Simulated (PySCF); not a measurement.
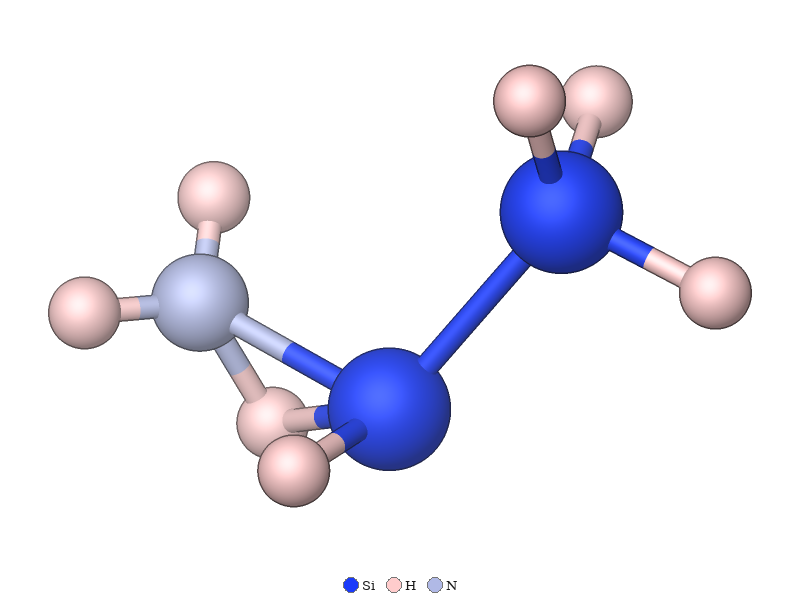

Source: calculation with PySCF.

The picture shows a molecular structure as a ball-and-stick model.

Geometry: start.

Description:

Formula H₇NSi₂.

A run of the PBE0-D4/def2-SVP calculation behind this (10 atoms in its input) took 92 s on 4 threads of Arm Neoverse V1. The host was shared with other jobs.
